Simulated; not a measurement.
# A ladder of settings on Ge(100) slab, H on both faces (72 atoms)

One fixed geometry of Ge(100) slab, H on both faces (72 atoms) is solved on a ladder of settings. A setting counts as converged where the r.m.s. difference of forces stays under 1 % of the r.m.s. force.

Calculated with an electronic-structure code; Kohn-Sham DFT, PBE, PAW (set soft_2), plane waves.

## Step 1: Starting point

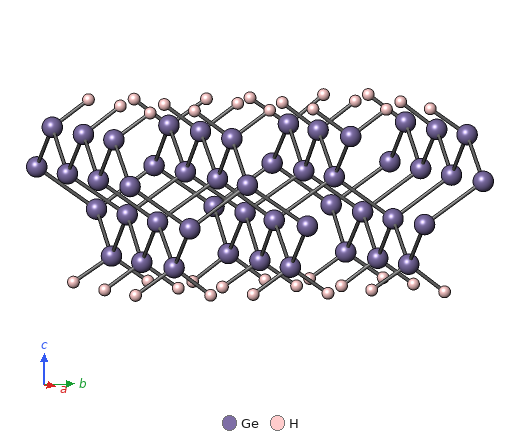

Start, viewed from the side, with the c axis up; germanium purple, hydrogen pink. Some periodic images of atoms are drawn too.

The cell holds 72 atoms: 36 Ge and 36 H. Its edges and angles: a = 12.002 Å, b = 12.002 Å, c = 18.010 Å, α = 90.0°, β = 90.0°, γ = 90.0°. It derives from Ge (diamond-structure). Diamond-structure Ge (a = 5.658 Å), (100) slab of 4 atomic planes, 3 x 3 surface cells, H on the broken bonds of both faces, 12 Å of vacuum; displaced by a Gaussian of 0.02 Å. Regions: slab, 36 atoms (36 Ge); hydrogen, 36 atoms (36 H). Vacuum lies along c.

Limits known from the start: Only the Γ point is sampled, in a cell whose shortest periodic width is 12 Å.

## Step 2: Plane-wave single point

The first run fixes the reference, at a cutoff of 420 eV.

Contents of input.yaml:

```yaml
crystal:
  lattice:
    - [12.00243, 0.0, 0.0]
    - [0.0, 12.00243, 0.0]
    - [0.0, 0.0, 18.01019]
  atoms:
    - { symbol: Ge, position: [0.16692, 0.16853, 0.38065] }
    - { symbol: Ge, position: [0.0018, 0.16986, 0.46031] }
    - { symbol: Ge, position: [0.00106, 0.33303, 0.53834] }
    - { symbol: Ge, position: [0.17074, 0.0, 0.61762] }
    - { symbol: Ge, position: [0.16501, 0.49986, 0.38202] }
    - { symbol: Ge, position: [0.00286, 0.50231, 0.46208] }
    - { symbol: Ge, position: [0.00474, 0.66627, 0.53978] }
    - { symbol: Ge, position: [0.16586, 0.33149, 0.61781] }
    - { symbol: Ge, position: [0.16799, 0.83135, 0.38165] }
    - { symbol: Ge, position: [0.99997, 0.83474, 0.4617] }
    - { symbol: Ge, position: [0.00092, 0.0008, 0.5391] }
    - { symbol: Ge, position: [0.17053, 0.66861, 0.61721] }
    - { symbol: Ge, position: [0.50186, 0.16598, 0.38126] }
    - { symbol: Ge, position: [0.33812, 0.16784, 0.46213] }
    - { symbol: Ge, position: [0.33548, 0.33325, 0.53895] }
    - { symbol: Ge, position: [0.50042, 0.00111, 0.61614] }
    - { symbol: Ge, position: [0.50287, 0.49994, 0.38141] }
    - { symbol: Ge, position: [0.33492, 0.50243, 0.46304] }
    - { symbol: Ge, position: [0.33488, 0.66848, 0.53767] }
    - { symbol: Ge, position: [0.49939, 0.33275, 0.61851] }
    - { symbol: Ge, position: [0.50085, 0.83399, 0.38213] }
    - { symbol: Ge, position: [0.33375, 0.83551, 0.46107] }
    - { symbol: Ge, position: [0.334, 0.99975, 0.53852] }
    - { symbol: Ge, position: [0.50286, 0.66472, 0.61808] }
    - { symbol: Ge, position: [0.83466, 0.16928, 0.3833] }
    - { symbol: Ge, position: [0.66976, 0.16611, 0.46086] }
    - { symbol: Ge, position: [0.67015, 0.33562, 0.53816] }
    - { symbol: Ge, position: [0.83169, 0.99971, 0.61832] }
    - { symbol: Ge, position: [0.83725, 0.49799, 0.38117] }
    - { symbol: Ge, position: [0.6675, 0.49706, 0.46095] }
    - { symbol: Ge, position: [0.66782, 0.66702, 0.53878] }
    - { symbol: Ge, position: [0.83543, 0.33274, 0.61741] }
    - { symbol: Ge, position: [0.83452, 0.83348, 0.38332] }
    - { symbol: Ge, position: [0.66953, 0.83287, 0.46036] }
    - { symbol: Ge, position: [0.6694, 0.99849, 0.53873] }
    - { symbol: Ge, position: [0.83506, 0.66925, 0.61819] }
    - { symbol: H, position: [0.1667, 0.06091, 0.33401] }
    - { symbol: H, position: [0.1698, 0.27117, 0.33402] }
    - { symbol: H, position: [0.16671, 0.8957, 0.66871] }
    - { symbol: H, position: [0.16798, 0.10311, 0.66696] }
    - { symbol: H, position: [0.1719, 0.39712, 0.33211] }
    - { symbol: H, position: [0.16713, 0.60335, 0.33278] }
    - { symbol: H, position: [0.16934, 0.43682, 0.66534] }
    - { symbol: H, position: [0.16583, 0.23291, 0.66664] }
    - { symbol: H, position: [0.1687, 0.93712, 0.33388] }
    - { symbol: H, position: [0.16976, 0.72862, 0.33421] }
    - { symbol: H, position: [0.16814, 0.7686, 0.66981] }
    - { symbol: H, position: [0.16984, 0.55995, 0.66593] }
    - { symbol: H, position: [0.50466, 0.26855, 0.33299] }
    - { symbol: H, position: [0.50295, 0.06054, 0.33179] }
    - { symbol: H, position: [0.5037, 0.10466, 0.66748] }
    - { symbol: H, position: [0.50153, 0.89896, 0.66742] }
    - { symbol: H, position: [0.50081, 0.6044, 0.33398] }
    - { symbol: H, position: [0.50438, 0.39354, 0.33395] }
    - { symbol: H, position: [0.49916, 0.23042, 0.66877] }
    - { symbol: H, position: [0.50106, 0.43772, 0.66884] }
    - { symbol: H, position: [0.50036, 0.93549, 0.33407] }
    - { symbol: H, position: [0.49972, 0.73197, 0.33277] }
    - { symbol: H, position: [0.50399, 0.56286, 0.66937] }
    - { symbol: H, position: [0.50214, 0.77024, 0.66998] }
    - { symbol: H, position: [0.83686, 0.27225, 0.33195] }
    - { symbol: H, position: [0.83382, 0.06047, 0.33355] }
    - { symbol: H, position: [0.83378, 0.89482, 0.66665] }
    - { symbol: H, position: [0.83495, 0.10154, 0.66649] }
    - { symbol: H, position: [0.83835, 0.60418, 0.33255] }
    - { symbol: H, position: [0.83372, 0.39363, 0.33218] }
    - { symbol: H, position: [0.83541, 0.4398, 0.66829] }
    - { symbol: H, position: [0.83729, 0.22638, 0.66918] }
    - { symbol: H, position: [0.83645, 0.72824, 0.33715] }
    - { symbol: H, position: [0.83402, 0.93544, 0.33185] }
    - { symbol: H, position: [0.83369, 0.56288, 0.66943] }
    - { symbol: H, position: [0.83465, 0.77053, 0.66685] }
kpoints:
  mp_grid: { grid: [1, 1, 1] }
hamiltonian:
  xc: pbe
scf:
  occupations: { method: fixed }
output:
  forces: true
  populations: true
  dos:
    method: { smearing: { sigma: 0.1 } }
    de: 0.1
    projected:
      site_lists:
        Ge: [Ge]
        H: [H]
        slab: [0, 1, 2, 3, 4, 5, 6, 7, 8, 9, 10, 11, 12, 13, 14, 15, 16, 17, 18, 19, 20, 21, 22, 23, 24, 25, 26, 27, 28, 29, 30, 31, 32, 33, 34, 35]
        hydrogen: [36, 37, 38, 39, 40, 41, 42, 43, 44, 45, 46, 47, 48, 49, 50, 51, 52, 53, 54, 55, 56, 57, 58, 59, 60, 61, 62, 63, 64, 65, 66, 67, 68, 69, 70, 71]
  eigenvalues: true
  write_density: true
  write_potential: true
  volumetric_format: npy
  elf: true
```

Run with:

```sh
> dft run input.yaml --threads 4 --pin off --max-ram 8192MiB --backend cpu --events-out ev --progress --plain --runs-dir out
```

Numbers of over 12 decimals in the logs are rounded to 6 here.

The log of the run:

```text
Engine: dft, aarch64-unknown-linux-gnu
Pseudopotentials: kind: paw
Pseudopotential: Ge, paw, valence charge 14, recommended cutoff 420 eV (normal), Ge.paw
Pseudopotential: H, paw, valence charge 1, recommended cutoff 420 eV (normal), H.paw
[... 5 lines on functional and potentials left out ...]
Crystal: 72 atoms, lattice volume = 2594.518 Å³
Basis set: ecut = 420 eV, 50653 PW (Γ), exchange–correlation on 162×162×250 points (8 copies of the dense FFT grid, shifted against one another)
Bands: 342, of which v1, the nominal top of the filled ones, is band 270 counted from 1 (269 counted from 0)
Symmetry: 1 space group operations
Space group: P1 (ITA 1), of the structure as read, at distance tolerance 1.4e-4 Å
k-points: 1
[... 5 lines on functional and potentials left out ...]
Initial density: superposition of atomic densities (neutral atoms: chi_scale 0, normalization atom), corrected by the library's trained network
Initial wavefunctions: pseudopotential atomic-orbital guess
Functional: x = pbe(κ = 0.804, μ = 0.219515), c = pbe(β = 0.066725)
SCF iter   1: F=—  HF=-155174.147382 eV  |F-HF|=—  |Δ(HF+E_count)|=         —  Δρ=2.05e-3  dr2=2.35e-1  ethr=1.77e-3  ⟨swp⟩=5.0  Hψ=1069  notcnv=0  defer=66
preconditioner: auto → Resta (q_TF=auto, 2.100 Å⁻¹)  ε∞=1.6  [insulator: Δε(μ)=1.713 eV  Ē_g=21.868 eV  n_scr=380 (ndim 8)  ℏωp=16.9 eV  f_vac=0.575  ε∞_Penn≈1.6  vacuum switching on, ρ_ref=3.5e-2 e/Å³]
SCF iter   2: F=—  HF=-155174.119599 eV  |F-HF|=—  |Δ(HF+E_count)|=   2.78e-2  Δρ=1.26e-3  dr2=5.45e-2  ethr=4.35e-5  ⟨swp⟩=4.0  Hψ=720  notcnv=0  defer=70
SCF iter   3: F=—  HF=-155174.117439 eV  |F-HF|=—  |Δ(HF+E_count)|=   2.16e-3  Δρ=6.02e-4  dr2=1.16e-2  ethr=1.01e-5  ⟨swp⟩=4.0  Hψ=551  notcnv=0  defer=70
SCF iter   4: F=—  HF=-155174.118890 eV  |F-HF|=—  |Δ(HF+E_count)|=   1.45e-3  Δρ=2.35e-4  dr2=3.31e-3  ethr=2.16e-6  ⟨swp⟩=2.0  Hψ=331  notcnv=0  defer=70
SCF iter   5: F=—  HF=-155174.118875 eV  |F-HF|=—  |Δ(HF+E_count)|=   1.56e-5  Δρ=8.20e-5  dr2=1.84e-4  ethr=6.12e-7  ⟨swp⟩=2.0  Hψ=355  notcnv=0  defer=69
SCF iter   6: F=—  HF=-155174.118921 eV  |F-HF|=—  |Δ(HF+E_count)|=   4.61e-5  Δρ=2.99e-5  dr2=3.60e-5  ethr=3.40e-8  ⟨swp⟩=2.0  Hψ=485  notcnv=0  defer=65
SCF iter   7: F=—  HF=-155174.119307 eV  |F-HF|=—  |Δ(HF+E_count)|=   3.86e-4  Δρ=1.10e-5  dr2=3.78e-6  ethr=6.67e-9  ⟨swp⟩=2.0  Hψ=401  notcnv=0  defer=65
SCF iter   8: F=—  HF=-155174.119309 eV  |F-HF|=—  |Δ(HF+E_count)|=   1.57e-6  Δρ=4.98e-6  dr2=1.28e-6  ethr=6.99e-10  ⟨swp⟩=2.0  Hψ=471  notcnv=0  defer=65
SCF iter   9: F=-155174.119309 eV  HF=-155174.119309 eV  |F-HF|=3.42e-8  |Δ(HF+E_count)|=   5.64e-7  Δρ=1.42e-6  dr2=3.78e-8  ethr=1.85e-11  ⟨swp⟩=22.0  Hψ=2925  notcnv=0
SCF 1 converged in 9 iterations: F = -155174.119309 eV  dr2 = 3.78e-8
  greatest PAW one-centre occupation: 0.998 electrons in one spin orbital (limit 2), on the Ge atom at site 7 (counted from 0), in its partial waves of l = 2
WARN: The output density's exchange-correlation potential varies sharply where the density is thin. Do not read a vacuum level from v_tot or v_xc, or from such a field of the output density. On a cell that repeats whose density bears no net charge and no dipole along the vacuum's axis use v_es (v_loc + v_h of the components); [...]
SCF converged after 9 iterations
Free energy (F): -155174.119309 eV
Harris-Foulkes:  -155174.119309 eV  (|F-HF|=3.42e-8)
Internal energy: -155174.119309 eV  (E = F + TS)
E sigma→0 (E₀):  -155174.119309 eV
Fermi energy:    -0.538061 eV
--- Per-component energies (eV) ---
  E_band       = -9718.211363
  E_kinetic    = 4514.790106
  E_local      = -334899.177953  (includes V_loc(G=0)·N_el)
  E_nonlocal   = 15164.137401
  E_hartree    = 159800.928819
  E_xc         = -3038.669328
  E_vxc        = -2736.809945  (∫ρ·V_xc dr)
  E_paw        = -72774.462786  (= ΣΔE_a)
  E_vpaw       = -11362.950847  (= ΣTr[D̂ρ^β])
  E_aug_tail   = -0.033165  (compensation charges beyond the density's cutoff)
  E_ewald      = 76058.367597
  E_smearing   = -0.000000  (= −TS)
  E_closure    = -0.000000  (closes the sum)
  Σ components = -155174.119309   (vs F -155174.119309, Δ=0.00e0)
--- Forces (eV/Å), atoms counted from 1 ---
  atom   1  Ge     0.42550916    -0.69657774     0.98668247
  atom   2  Ge     0.00305049    -0.41727978    -0.17055163
  atom   3  Ge     0.04744967     0.29418818     0.31775056
  atom   4  Ge    -0.48978547    -0.29673354    -0.10601016
  atom   5  Ge     0.61127502     0.03417577     0.50091046
  atom   6  Ge    -0.29210042    -0.41494091    -0.32685697
  atom   7  Ge    -0.40215729     0.41251062     0.26695176
  atom   8  Ge     0.25736579     0.76441576    -1.01730187
  atom   9  Ge    -0.18195208     0.58350131     0.76262630
  atom  10  Ge     0.29461405    -0.17900023    -0.24553468
  atom  11  Ge     0.04621994     0.22280883     0.31777372
  atom  12  Ge     0.01356513    -0.62044641     0.16329943
  atom  13  Ge     0.25601924    -0.54041280     0.52293706
  atom  14  Ge    -0.55008817    -0.13813790    -0.66531726
[...]
atom  71  H     -0.00046411     0.68305866    -0.25154482
  atom  72  H      0.02288371     0.20455553     0.39040404
  max |Σ_I F_I| component: 2.62e-6 eV/Å
--- Band table (eV) ---
  k-point 0: bands = ["-24.5727", "-24.5515", "-24.5471", "-24.5302", [... 326 levels ...], "5.1278", "5.1381", "5.2339", "5.2449", "5.3564", "5.3886", "5.4323", "5.4515", "6.0805", "6.1021", "6.1335", "6.1401"]
--- Löwdin populations: 72 sites ---
  site symbol       q [e]
     0     Ge     13.8294
     1     Ge     13.9991
     2     Ge     13.9984
[...]
71      H      1.0380
  spilling = 0.003104 (of n_electrons = 540.000000)
```

Run time: 35 s. Hardware: 4 threads of Arm Neoverse V2, shared host; peak memory 2.6 GiB; 2.2 min of CPU time.

The program notes that the exchange-correlation potential is rough where the density is thin.

The run gave:

```
free energy                                      : -155174.1193 eV
free energy per atom                             : -2155.1961 eV/atom
SCF cycles                                       : 9
r.m.s. force component                           : 0.3544 eV/Å
longest force                                    : 1.298 eV/Å
Fermi energy                                     : -0.5381 eV
gap (highest filled to lowest empty level) : 1.691 eV
potential in mid-vacuum, over the Fermi level    : 4.729 eV
potential 4.5 Å over the upper face              : 4.736 eV
potential 4.5 Å under the lower face             : 4.72 eV
spilling of the projection                       : 0.003104
```

The r.m.s. force component of 0.35 eV/Å sets the scale for the differences below.

## Step 3: Isolated slab (cell lengthened by the program)

Periodic images along the normal couple through the vacuum; this run cuts them off.

Edit input.yaml of step 2 so:

```diff
@@ -7,2 +7,3 @@
     [... the 72 atom lines of step 2 ...]
+  periodic: [true, true, false]
 kpoints:
@@ -29,2 +30 @@
   volumetric_format: npy
-  elf: true
```

The log of the run:

```text
Warning: crystal.periodic: the lattice vector that does not repeat stood 0.000° off the slab's normal, 18.010 Å along it as the deck builds it. The run solves the slab on a vector along the normal, 35.982 Å long, with every atom where it was (on the deck's vector they left 11.92 Å outside them, and the widest stretch free of ions among them is 1.39 Å). [...]
crystal.periodic: the lattice vector that does not repeat stood 0.000° off the slab's normal, 18.010 Å along it as the deck builds it. The run solves the slab on a vector along the normal, 35.982 Å long, with every atom where it was (on the deck's vector they left 11.92 Å outside them, [...]
[...]
Crystal: 72 atoms, lattice volume = 5183.468 Å³
Basis set: ecut = 420 eV, 101305 PW (Γ), exchange–correlation on 162×162×486 points (8 copies of the dense FFT grid, shifted against one another)
Bands: 342, of which v1, the nominal top of the filled ones, is band 270 counted from 1 (269 counted from 0)
Symmetry: 1 space group operations
[...]
k-points: 1
[...]
SCF iter   1: F=—  HF=-155174.130693 eV  |F-HF|=—  |Δ(HF+E_count)|=         —  Δρ=1.40e-3  dr2=2.29e-1  ethr=1.77e-3  ⟨swp⟩=7.0  Hψ=1155  notcnv=0  defer=66
[...]
SCF iter   9: F=—  HF=-155174.119726 eV  |F-HF|=—  |Δ(HF+E_count)|=   1.72e-6  Δρ=2.00e-6  dr2=2.53e-7  ethr=2.96e-10  ⟨swp⟩=3.0  Hψ=371  notcnv=0  defer=70
SCF iter  10: F=-155174.119727 eV  HF=-155174.119727 eV  |F-HF|=4.76e-8  |Δ(HF+E_count)|=   2.68e-7  Δρ=6.85e-7  dr2=3.88e-8  ethr=1.85e-11  ⟨swp⟩=26.0  Hψ=3806  notcnv=0
SCF 1 converged in 10 iterations: F = -155174.119727 eV  dr2 = 3.88e-8
[...]
SCF converged after 10 iterations
Free energy (F): -155174.119727 eV
[...]
Internal energy: -155174.119727 eV  (E = F + TS)
E sigma→0 (E₀):  -155174.119727 eV
Fermi energy:    -4.727790 eV
[...]
Σ components = -155174.119727   (vs F -155174.119727, Δ=0.00e0)
--- Forces (eV/Å), atoms counted from 1 ---
  atom   1  Ge     0.42545933    -0.69651525     0.98786634
  atom   2  Ge     0.00307219    -0.41728461    -0.17040551
  atom   3  Ge     0.04744445     0.29417248     0.31783826
  atom   4  Ge    -0.48980216    -0.29672315    -0.10480958
[...]
atom  72  H      0.02287820     0.20442790     0.38978355
  max |Σ_I F_I| component: 3.33e-5 eV/Å
--- Band table (eV) ---
[...]
° read free of the cell's end (the report's vacuum.weakly_bound_levels)
--- Löwdin populations: 72 sites ---
  site symbol       q [e]
     0     Ge     13.8296
     1     Ge     13.9991
     2     Ge     13.9985
[...]
71      H      1.0379
  spilling = 0.003104 (of n_electrons = 540.000000)
```

Elapsed: 78 s, on 4 threads; peak memory 4.8 GiB; 5.1 min of CPU time.

The program notes that it set the height of the cell itself.

Forces differ from the reference by 0.44 meV/Å r.m.s., 0.12 % of their size. It took 78 s and 10 cycles; the reference's time can't be set against it, since the two runs asked for unlike analyses.

Numbers from this run:

```
free energy                                      : -155174.1197 eV
free energy per atom                             : -2155.1961 eV/atom
SCF cycles                                       : 10
r.m.s. force component                           : 0.3545 eV/Å
longest force                                    : 1.297 eV/Å
Fermi energy                                     : -4.728 eV
gap (highest filled to lowest empty level) : 1.69 eV
potential 4.5 Å over the upper face              : 4.763 eV
potential 4.5 Å under the lower face             : 4.692 eV
spilling of the projection                       : 0.003104
```

Length of the force by element:

| element | coordination | atoms | mean length of the force (eV/Å) | spread | least | most |
| --- | --- | --- | --- | --- | --- | --- |
| Ge | all | 36 | 0.665 | 0.274 | 0.227 | 1.30 |
| H | all | 36 | 0.436 | 0.214 | 0.173 | 0.915 |

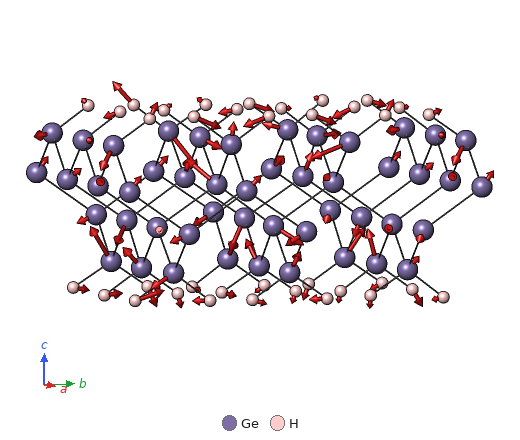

Forces as arrows; the longest in the cell is 1.30 eV/Å. Some periodic images of atoms are drawn too.

Löwdin charges by element (they lack the spilled electrons, 0.023 e an atom on average):

| element | coordination | atoms | mean charge (e) | spread | least | most |
| --- | --- | --- | --- | --- | --- | --- |
| Ge | all | 36 | 0.0851 | 0.0831 | -0.0022 | 0.177 |
| H | all | 36 | -0.0385 | 0.0019 | -0.0433 | -0.0347 |

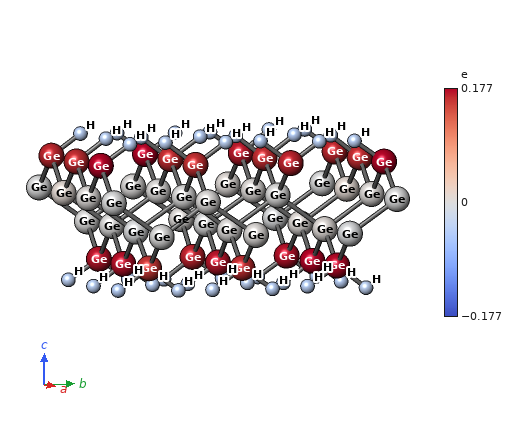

Atoms coloured by Löwdin charge. Some periodic images of atoms are drawn too.

By region:

| region | atoms | mean length of the force (eV/Å) |
| --- | --- | --- |
| slab | 36 | 0.666 |
| hydrogen | 36 | 0.437 |

States in the cell by windows of 1 eV, zero at the Fermi level; the larger projections on atomic orbitals stand beside the total:

| from (eV) | to (eV) | total | slab | Ge p | Ge s | H s | hydrogen |
| --- | --- | --- | --- | --- | --- | --- | --- |
| -10 | -9 | 21.6 | 17.7 | 3.7 | 13.9 | 3.8 | 3.8 |
| -9 | -8 | 9.1 | 6.8 | 1.8 | 5.0 | 2.3 | 2.3 |
| -8 | -7 | 10.9 | 8.4 | 2.7 | 5.7 | 2.3 | 2.3 |
| -7 | -6 | 12.0 | 9.7 | 4.7 | 5.1 | 2.1 | 2.1 |
| -6 | -5 | 7.7 | 5.7 | 3.2 | 2.5 | 1.8 | 1.8 |
| -5 | -4 | 25.8 | 14.2 | 11.5 | 2.7 | 11.2 | 11.2 |
| -4 | -3 | 7.4 | 6.5 | 6.3 | 0.1 | 0.9 | 0.9 |
| -3 | -2 | 21.7 | 18.4 | 17.8 | 0.5 | 3.1 | 3.1 |
| -2 | -1 | 33.7 | 27.0 | 26.4 | 0.5 | 6.5 | 6.5 |
| -1 | 0 | 16.8 | 14.9 | 14.9 | 0.0 | 1.7 | 1.7 |
| 0 | 1 | 1.0 | 1.0 | 1.0 | 0.0 | 0.0 | 0.0 |
| 1 | 2 | 10.1 | 8.9 | 4.3 | 4.6 | 0.7 | 0.7 |
| 2 | 3 | 22.8 | 19.0 | 13.2 | 5.7 | 2.1 | 2.1 |
| 3 | 4 | 22.0 | 15.5 | 12.9 | 2.6 | 3.0 | 3.0 |
| 4 | 5 | 39.6 | 20.7 | 16.7 | 3.9 | 5.0 | 5.0 |

With fixed occupations the program's Fermi level is the highest filled level; weight inside the gap is the broadening of levels at its edges.

Between -25 and -10 eV lie 372 more states.

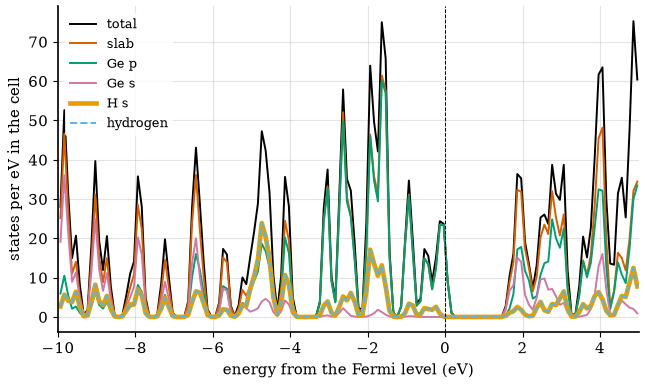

Total and projected density of states, with the broadening of the input.

The levels nearest the highest filled one (over half full), pooled over k-points and spins:

| level less the highest filled one (eV) | occupation |
| --- | --- |
| -0.523 | 2 |
| -0.466 | 2 |
| -0.252 | 2 |
| -0.113 | 2 |
| -0.0913 | 2 |
| 0 | 2 |
| 1.69 | 0 |
| 1.87 | 0 |
| 1.89 | 0 |
| 1.91 | 0 |
| 1.95 | 0 |
| 2.05 | 0 |

Planar average of the electrostatic potential energy along the normal, with the Fermi level as zero, after a running mean with a triangular window 4 Å wide at its base:

| height (Å) | potential energy (eV) |
| --- | --- |
| 0.0 | 4.69 |
| 1.5 | 4.69 |
| 2.8 | 4.69 |
| 4.3 | 4.27 |
| 5.8 | 0.97 |
| 7.1 | -2.42 |
| 8.6 | -3.30 |
| 10.1 | -3.16 |
| 11.4 | -1.39 |
| 12.9 | 2.90 |
| 14.4 | 4.70 |
| 15.7 | 4.76 |
| 17.2 | 4.76 |
| 18.7 | 4.76 |
| 20.1 | 4.76 |
| 21.5 | 4.76 |
| 23.0 | 4.76 |
| 24.4 | 4.76 |
| 25.8 | 4.76 |
| 27.2 | 4.72 |
| 28.7 | 4.69 |
| 30.1 | 4.69 |
| 31.5 | 4.69 |
| 33.0 | 4.69 |
| 34.4 | 4.69 |
| 35.8 | 4.69 |

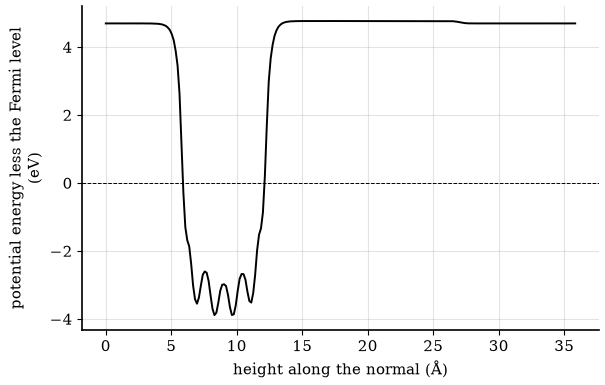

Planar average of the electrostatic potential energy; the dashed line is the Fermi level.

(Continued in part 2 of 3.)

[Logs are printed without paths, hosts, clocks, repeated set-up lines and the standing remarks that a program may print on its own settings, such as how far it seeks lower states.]

[Hosts, paths, dates, database ids (printed as entryN), source tags and the programs' standing remarks are cut or masked in the printed files.]
